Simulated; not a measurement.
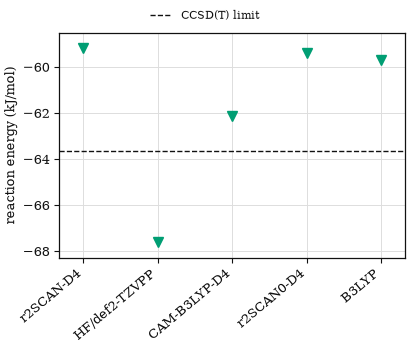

Electronic reaction energy of CH₄FIn (F[CH2][InH2]) + NH₃ (N) → InNH₄ ([NH2][InH2]) + CH₃F (CF) (SMILES in brackets) at several levels (functionals in def2-TZVPP unless a basis is named), isolated molecules at PBE0-D4 triple-zeta geometries, minima by their frequencies, no zero-point or thermal terms. The line is frozen-core CCSD(T) at the basis limit (MP2 extrapolated from triple and quadruple zeta, plus CCSD(T) less MP2 in a smaller set). No dispersion term is added to B3LYP. Core potentials past Kr.

Which level comes closest to the line (CCSD(T) limit), and which misses most?

Answer. Closest CAM-B3LYP-D4 (−62.1 kJ/mol), against −63.7 kJ/mol; farthest r2SCAN-D4 (−59.2 kJ/mol).

What do zero-point energy and temperature add?

Answer. Zero-point change 3.1 kJ/mol; at 298.15 K and 1 bar the CCSD(T) limit plus thermal terms gives an enthalpy of reaction of −62.2 and a free energy of −61.3 kJ/mol (harmonic PBE0-D4 modes, ideal gas).

Note: outer-core shells are correlated without core-valence functions, which makes the correlated values less sure; spin-orbit coupling is left out, and with In it can shift these values.
